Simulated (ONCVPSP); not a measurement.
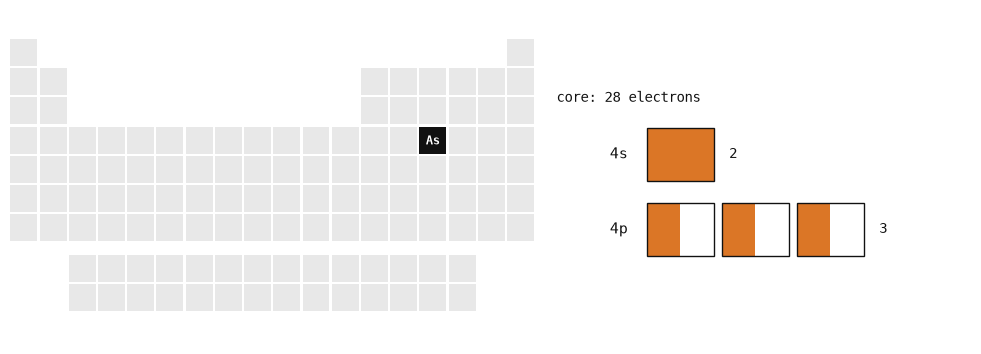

Left, the place of arsenic in the periodic table; right, the valence shells of the reference configuration: a box for each of the 2l + 1 orbitals, shaded by the share of the shell that is filled, with the electron count at the right.

## As: pseudopotential generation

Arsenic (As, Z = 33), core [Ar] 3d10, reference valence 4s2 4p3, valence charge 5. Computed at this level: ONCV potential, Wu-Cohen, fully relativistic, made with ONCVPSP 4.0.1.

### The program's output (extracts)
```
ONCVPSP  (Optimized Norm-Conservinng Vanderbilt PSeudopotential)
relativistic version 4.0.1

#   n    l    f        energy (Ha)
    1    0    2.00    -4.3044956D+02
    2    0    2.00    -5.4595354D+01
    2    1    6.00    -4.7451116D+01    -4.8795004D+01
    3    0    2.00    -6.9795804D+00
    3    1    6.00    -4.8455883D+00    -5.0304695D+00
    3    2   10.00    -1.4819990D+00    -1.5087945D+00
    4    0    2.00    -5.3369725D-01
    4    1    3.00    -1.8759852D-01    -1.9780200D-01

Reference configufation results
  iterations    24
  all-electron total energy (Ha)   -2.26042893D+03

Begin loop to  construct optimized pseudo wave functions
and semi-local pseudopoentials for all angular momenta

   Wellstate for l =  0  n =  5 kap= -1
     eigenvalue =   1.2663
     asymptotic potential =   1.7663
     half-point radius =  2.7752

Calculating optimized projector #   1

 for l=   0

    Fraction of norm inside rc  0.323590
    Optimizing pswf for qcut=   3.50 a_B^-1,  ecut=   6.13 Ha
    Residual kinetic energy error=  1.24D-02 Ha

    Energy error per electron        Cutoff
         Ha          eV             Ha
         0.01000     0.27211        6.61
         0.00100     0.02721       34.68
         0.00010     0.00272       67.88
         0.00001     0.00027       77.80

Calculating optimized projector #   2

 for l=   0

    Fraction of norm inside rc  0.182340
    Optimizing pswf for qcut=   3.50 a_B^-1,  ecut=   6.13 Ha
    Residual kinetic energy error=  4.27D-02 Ha

    Energy error per electron        Cutoff
         Ha          eV             Ha
         0.01000     0.27211        8.47
         0.00100     0.02721       46.20
         0.00010     0.00272       94.55
         0.00001     0.00027      112.03

   Wellstate for l =  1  n =  6 kap= -2
     eigenvalue =   2.0124
     asymptotic potential =   2.5124
     half-point radius =  4.1090

Calculating optimized projector #   1

 for l=   1

    Fraction of norm inside rc  0.297980
    Optimizing pswf for qcut=   4.39 a_B^-1,  ecut=   9.65 Ha
    Residual kinetic energy error=  2.59D-04 Ha

    Energy error per electron        Cutoff
         Ha          eV             Ha
         0.01000     0.27211        2.38
         0.00100     0.02721        7.37
         0.00010     0.00272       16.81
         0.00001     0.00027       51.44

Calculating optimized projector #   2

 for l=   1

    Fraction of norm inside rc  0.118460
    Optimizing pswf for qcut=   4.39 a_B^-1,  ecut=   9.65 Ha
    Residual kinetic energy error=  1.37D-03 Ha

    Energy error per electron        Cutoff
         Ha          eV             Ha
         0.01000     0.27211        6.27
         0.00100     0.02721       10.19
         0.00010     0.00272       22.09
         0.00001     0.00027       50.46

   Wellstate for l =  1  n =  6 kap=  1
     eigenvalue =   2.0022

Calculating optimized projector #   1

 for l=   1

    Fraction of norm inside rc  0.315298
    Optimizing pswf for qcut=   4.39 a_B^-1,  ecut=   9.65 Ha
    Residual kinetic energy error=  2.82D-04 Ha

    Energy error per electron        Cutoff
         Ha          eV             Ha
         0.01000     0.27211        2.46
         0.00100     0.02721        7.39
         0.00010     0.00272       17.85
         0.00001     0.00027       52.17

Calculating optimized projector #   2

 for l=   1

    Fraction of norm inside rc  0.118336
    Optimizing pswf for qcut=   4.39 a_B^-1,  ecut=   9.65 Ha
    Residual kinetic energy error=  1.44D-03 Ha

    Energy error per electron        Cutoff
         Ha          eV             Ha
         0.01000     0.27211        6.13
         0.00100     0.02721       10.34
         0.00010     0.00272       22.63
         0.00001     0.00027       51.11

Construct Vanderbilt / Kleinmman-Bylander projectors

B matrix Hermiticity error, ll=  0  kap= -1
   1   2    1.5005D-04

  Orthonormal projector coefficients  1.0030E+01  2.2448E+00

B matrix Hermiticity error, ll=  1  kap= -2
   1   2   -1.0916D-04

  Orthonormal projector coefficients  5.4464E+00  6.2834E-01

B matrix Hermiticity error, ll=  1  kap=  1
   1   2   -1.1190D-04

  Orthonormal projector coefficients  5.4870E+00  6.6811E-01

 Orthonormal scalar projector coefficients, l =  1
  5.4585E+00  6.4160E-01  1.3886E-03  2.6873E-05

 Orthonormal spin-orbit projector coefficients, l =  1
 -1.5771E-01  8.4355E-02  2.1623E-02 -1.8173E-03

Model core correction analysis
  based on d2Exc/dn_idn_j

d2excae - all-electron derivatives

   -1.683339D-02   -9.430071D-03
   -9.828823D-03   -5.728937D-03

d2excps - pseudofunction derivatives with no core correction

   -2.876753D-02   -1.526250D-02
   -1.584176D-02   -8.743178D-03

rms 2nd derivative error    7.444496E-03

Polynomial model core charge

d2excps - pseudofunction derivatives with core correction

   -1.974216D-02   -1.098871D-02
   -1.158600D-02   -6.670151D-03

rms 2nd derivative error    1.927684E-03

Pseudoatom total energy   -6.246450

Diagnostic tests using Vanderbilt-Kleinman-Bylander pseudopotentials
  relativistic with J = L +/- 1/2 projectors

   l  kap   rcore       rmatch      e in        delta e    norm test   slope test

   0  -1   1.5558255   1.6030637  -0.5336972  -0.0000032   1.0000383   0.9997296
   0  -1   1.5558255   1.6030637   1.2663028   0.0000044   1.0002712   1.0002712

   1  -2   1.9067433   1.9646361  -0.1875985  -0.0000016   1.0000226   0.9998718
   1   1   1.9067433   1.9646361  -0.1978020   0.0000028   1.0000266   0.9998629
   1  -2   1.9067433   1.9646361   2.0124015   0.0000019   1.0002333   1.0002333
   1   1   1.9067433   1.9646361   2.0027430   0.0000025   1.0002327   1.0002327

Diagnostic tests using Vanderbilt-Kleinman-Bylander pseudopotentials
  relativistic with scalar and spin-orbit non-local projectors

   l  kap   rcore       rmatch      e in        delta e    norm test   slope test

   0  -1   1.5558255   1.6030637  -0.5336972  -0.0000032   1.0000383   0.9997296
   0  -1   1.5558255   1.6030637   1.2663028   0.0000044   1.0002712   1.0002712

   1  -2   1.9067433   1.9646361  -0.1875985  -0.0000696   0.9999196   1.0089125
   1   1   1.9067433   1.9646361  -0.1978020  -0.0000681   0.9999300   0.9728585
   1  -2   1.9067433   1.9646361   2.0124015  -0.0000316   1.0001953   1.0001953
   1   1   1.9067433   1.9646361   2.0027430  -0.0000249   1.0001972   1.0001972

Ghost test for J = L + 1/2

 Testing for bound ghosts
   n   l    E NL Schr. Eq   E Basis Diag.   E Cutoff

   1   0       -0.533700       -0.526224    107.59

   2   1       -0.187600       -0.177238     82.77

 Testing for highly-localized positive-energy ghosts
       l    <radius>/rc     E Basis Diag.   E Cutoff

       0        0.287964        2.913407    107.59  WARNING - GHOST(+)

Ghost test for J = L - 1/2

 Testing for bound ghosts
   n   l    E NL Schr. Eq   E Basis Diag.   E Cutoff

   1   0       -0.533700       -0.526224    107.59

   2   1       -0.197799       -0.188488     82.77

 Testing for highly-localized positive-energy ghosts
       l    <radius>/rc     E Basis Diag.   E Cutoff

       0        0.287964        2.913407    107.59  WARNING - GHOST(+)

Test configuration 0

   n   l kap    f        eae           eps        diff
   1   0  -1  2.0000 -430.44955526
   2   0  -1  2.0000  -54.59535435
   2   1  -2  4.0000  -47.45111596
   2   1   1  2.0000  -48.79500402
   3   0  -1  2.0000   -6.97958039
   3   1  -2  4.0000   -4.84558830
   3   1   1  2.0000   -5.03046952
   3   2  -3  6.0000   -1.48199901
   3   2   2  4.0000   -1.50879449
   4   0  -1  2.0000   -0.53369725   -0.53370045   -3.20E-06
   4   1  -2  2.0000   -0.18759852   -0.18760008   -1.55E-06
   4   1   1  1.0000   -0.19780200   -0.19779923    2.77E-06

    Total energies and differences
      AE_ref= -2.26042893E+03  AE_tst= -2.26042893E+03  dif=  0.00E+00
      PS_ref= -6.24644991E+00  PS_tst= -6.24644991E+00  dif= -2.66E-15
      PSP excitation error=  2.66E-15

Test configuration 1

   n   l kap    f        eae           eps        diff
   1   0  -1  2.0000 -430.81397563
   2   0  -1  2.0000  -54.95683805
   2   1  -2  4.0000  -47.81297564
   2   1   1  2.0000  -49.15691624
   3   0  -1  2.0000   -7.33996054
   3   1  -2  4.0000   -5.20591383
   3   1   1  2.0000   -5.39082078
   3   2  -3  6.0000   -1.84157230
   3   2   2  4.0000   -1.86840181
   4   0  -1  2.0000   -0.86095273   -0.86152389   -5.71E-04
   4   1  -2  1.3333   -0.48752572   -0.48783577   -3.10E-04
   4   1   1  0.6667   -0.50003774   -0.50036689   -3.29E-04

    Total energies and differences
      AE_ref= -2.26042893E+03  AE_tst= -2.26009188E+03  dif=  3.37E-01
      PS_ref= -6.24644991E+00  PS_tst= -5.90929289E+00  dif=  3.37E-01
      PSP excitation error= -1.11E-04

Test configuration 2

   n   l kap    f        eae           eps        diff
   1   0  -1  2.0000 -431.24972915
   2   0  -1  2.0000  -55.38633095
   2   1  -2  4.0000  -48.24323267
   2   1   1  2.0000  -49.58728295
   3   0  -1  2.0000   -7.76690091
   3   1  -2  4.0000   -5.63267814
   3   1   1  2.0000   -5.81765533
   3   2  -3  6.0000   -2.26670363
   3   2   2  4.0000   -2.29360556
   4   0  -1  2.0000   -1.23349636   -1.23582231   -2.33E-03
   4   1  -2  0.6667   -0.83084894   -0.83237544   -1.53E-03
   4   1   1  0.3333   -0.84586748   -0.84747412   -1.61E-03

    Total energies and differences
      AE_ref= -2.26042893E+03  AE_tst= -2.25943114E+03  dif=  9.98E-01
      PS_ref= -6.24644991E+00  PS_tst= -5.24772586E+00  dif=  9.99E-01
      PSP excitation error= -9.35E-04

Test configuration 3

   n   l kap    f        eae           eps        diff
   1   0  -1  2.0000 -431.74528999
   2   0  -1  2.0000  -55.87171747
   2   1  -2  4.0000  -48.72983698
   2   1   1  2.0000  -50.07406418
   3   0  -1  2.0000   -8.24794487
   3   1  -2  4.0000   -6.11338886
   3   1   1  2.0000   -6.29849274
   3   2  -3  6.0000   -2.74474233
   3   2   2  4.0000   -2.77176119
   4   0  -1  2.0000   -1.63746666   -1.64385731   -6.39E-03
   4   1  -2  0.0000   -1.20454066   -1.20454066    0.00E+00
   4   1   1  0.0000   -1.22229340   -1.22229340    0.00E+00

    Total energies and differences
      AE_ref= -2.26042893E+03  AE_tst= -2.25841002E+03  dif=  2.02E+00
      PS_ref= -6.24644991E+00  PS_tst= -4.22365936E+00  dif=  2.02E+00
      PSP excitation error= -3.88E-03

Test configuration 4

   n   l kap    f        eae           eps        diff
   1   0  -1  2.0000 -430.87767538
   2   0  -1  2.0000  -55.01826518
   2   1  -2  4.0000  -47.87425024
   2   1   1  2.0000  -49.21819631
   3   0  -1  2.0000   -7.40272585
   3   1  -2  4.0000   -5.26837404
   3   1   1  2.0000   -5.45331981
   3   2  -3  6.0000   -1.90241744
   3   2   2  4.0000   -1.92930116
   4   0  -1  1.0000   -0.89419332   -0.89569778   -1.50E-03
   4   1  -2  2.0000   -0.51405891   -0.51474126   -6.82E-04
   4   1   1  1.0000   -0.52711081   -0.52788001   -7.69E-04

    Total energies and differences
      AE_ref= -2.26042893E+03  AE_tst= -2.25971933E+03  dif=  7.10E-01
      PS_ref= -6.24644991E+00  PS_tst= -5.53621902E+00  dif=  7.10E-01
      PSP excitation error= -6.35E-04
```

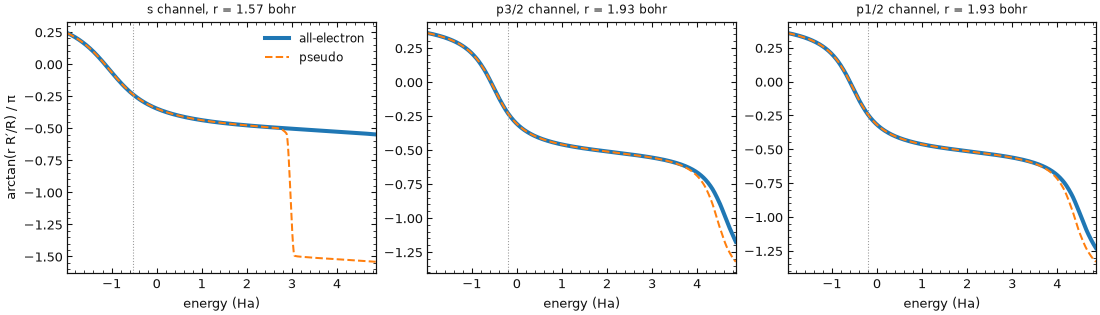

Unwrapped phase arctan(r R′/R) in units of π against energy, all-electron (solid) and pseudo (dashed); the pseudo phase is matched to the all-electron one at the reference energy. Here R(r) is the radial function. A near-vertical step is a level narrower than the spacing of the points behind the curves. The dotted line marks the reference energy of the channel. Not drawn: d5/2: not judged; d3/2: not judged; f7/2: not judged; f5/2: not judged.

- Ghost states: Going away from the reference energies, the phases part by more than π/2 in: s at about 3.0 Ha (above its reference energy, pseudo phase lower, at the flagged ghost). Such a step is either a state that only one of the two atoms has or an ordinary level shifted in energy. The separate test gives: no bound ghost flagged; GHOST(+) flagged for s at 79.3 eV.
- Range over which the phases agree within 0.05 rad: s: up to about 2.8 Ha; p3/2: up to about 3.9 Ha; p1/2: up to about 3.9 Ha.

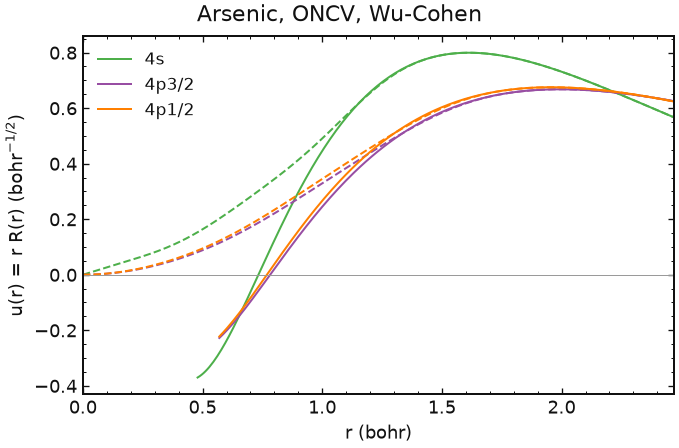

Pseudo-waves (dashed) against the all-electron radial functions (solid). The innermost oscillations of some all-electron curves aren't drawn. Reference configuration 4s2 4p3.

- Matching radii: 4s at 1.55 bohr; 4p3/2 at 1.90 bohr; 4p1/2 at 1.90 bohr. The curves merge smoothly, so the plot gives these only roughly.
- Nodes of the pseudo-waves: 4s has no node; 4p3/2 has no node; 4p1/2 has no node.
- Cutoffs needed: 35 Ha (loose) and 68 Ha (tight), as the cutoffs at which the residual kinetic energy of the hardest occupied pseudo-wave falls to 1 and 0.1 mHa per electron.

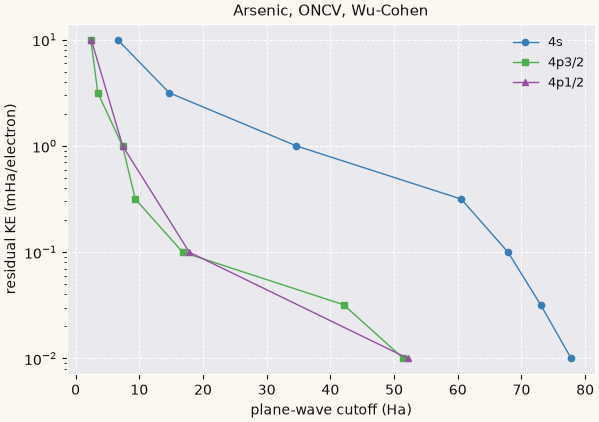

Residual kinetic energy of the pseudo-waves (the first of each channel, and further valence shells) beyond the plane-wave cutoff, as the generator prints it.

- Cutoffs for the occupied states: 35 Ha for 1 mHa and 68 Ha for 0.1 mHa per electron. The first is set by 4s.
- Cutoffs for 1 mHa per electron: 4s: 35 Ha; 4p1/2: 7.4 Ha; 4p3/2: 7.4 Ha.
- Hardest wave at 1 mHa per electron: 4s, with rc = 1.55 bohr and qcut = 3.5 1/bohr. The optimisation minimises, but can't always remove, the kinetic energy above qcut²/2 = 6.1 Ha, and a larger rc would as a rule soften the wave at some cost in transferability.

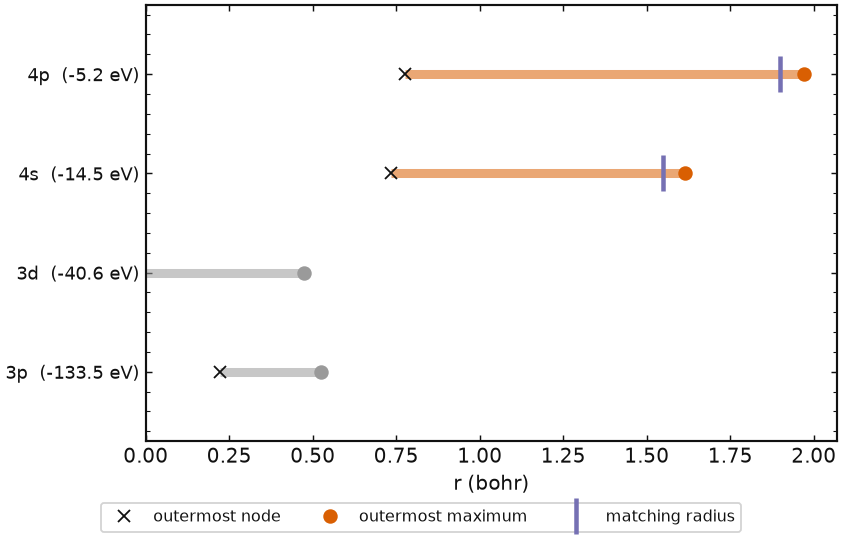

Outer shells of the all-electron reference atom: each bar runs from the outermost node (or the nucleus) to the outermost maximum of u(r); the tick is the radius chosen for the pseudo-wave. Shells without a tick have no pseudo-wave of their own. Levels, nodes and maxima are from ld1.x, scalar-relativistic.

- Radii against the shells: 4s: 1.55 bohr, between node and maximum; 4p: 1.90 bohr, between node and maximum.

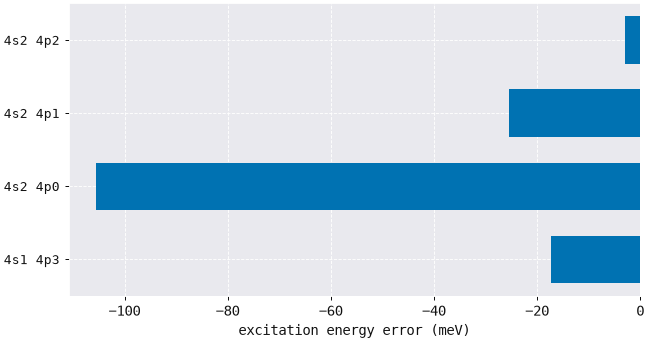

Errors, all-electron minus pseudo, of the energies of valence configurations relative to the unpolarised reference 4s2 4p3.

- Worst configuration: 4s2 4p0 (charge +3): the error is -106 meV on an all-electron energy of +54.94 eV relative to the reference, or 0.19 %.
- Errors in meV: 4s2 4p2: -3.0; 4s2 4p1: -25; 4s2 4p0: -106; 4s1 4p3: -17.

### Input
```
# ATOM AND REFERENCE CONFIGURATION
# atsym  z   nc   nv     iexc    psfile
  As 33.00    6    2  -118130      upf
#
#   n    l    f
    1    0    2.00
    2    0    2.00
    2    1    6.00
    3    0    2.00
    3    1    6.00
    3    2   10.00
    4    0    2.00
    4    1    3.00
#
# PSEUDOPOTENTIAL AND OPTIMIZATION
# lmax
    1
#
#   l,   rc,      ep,       ncon, nbas, qcut
    0    1.55    0.00    4    8    3.50
    1    1.90    0.00    4    8    4.40
#
# LOCAL POTENTIAL
# lloc, lpopt,  rc(5),   dvloc0
    4    5    1.20    0.00
#
# VANDERBILT-KLEINMAN-BYLANDER PROJECTORs
# l, nproj, debl
    0    2    1.80
    1    2    2.20
#
# MODEL CORE CHARGE
# icmod, fcfact, rcfact
    1    0.20    0.00
#
# LOG DERIVATIVE ANALYSIS
# epsh1, epsh2, depsh
   -2.00    5.00    0.02
#
# OUTPUT GRID
# rlmax, drl
    6.00    0.01
#
# TEST CONFIGURATIONS
# ncnf
    4
# nvcnf
#   n    l    f
    2
    4    0    2.00
    4    1    2.00
#
    2
    4    0    2.00
    4    1    1.00
#
    2
    4    0    2.00
    4    1    0.00
#
    2
    4    0    1.00
    4    1    3.00
#
```

Command:
```bash
oncvpspr.x < As.dat > As.out
```

### Summary

- outcome: generated, with a spurious state above the valence levels
- cutoffs needed: 35 Ha and 68 Ha (the cutoffs at which the residual kinetic energy of the hardest occupied pseudo-wave falls to 1 and 0.1 mHa per electron)
- ghost test: no bound ghost flagged; GHOST(+) flagged for s at 79.3 eV
- largest excitation error: -106 meV (all-electron minus pseudo) for 4s2 4p0, out of 4 test configurations
- rms error of d²Exc/dni dnj: 7.44 mHa without and 1.93 mHa with the model core
- clearest signs, in the scattering phases, of states that the all-electron atom lacks: s near 2.9 Ha
- range over which the phases arctan(r R′/R) at the test radius agree within 0.05 rad (a looser test near the poles than one of phase shifts): s: up to about 2.8 Ha; p3/2: up to about 3.9 Ha; p1/2: up to about 3.9 Ha; d5/2: not judged, local potential alone; d3/2: not judged, local potential alone; f7/2: not judged, local potential alone; f5/2: not judged, local potential alone
- hardware: 1 CPU thread, shared host
- wall time: 3.2 s

### Notes

The scattering phases show an s state near 2.9 Ha, 3.4 Ha above the channel's reference energy, that the all-electron atom lacks; it spoils states at that energy.
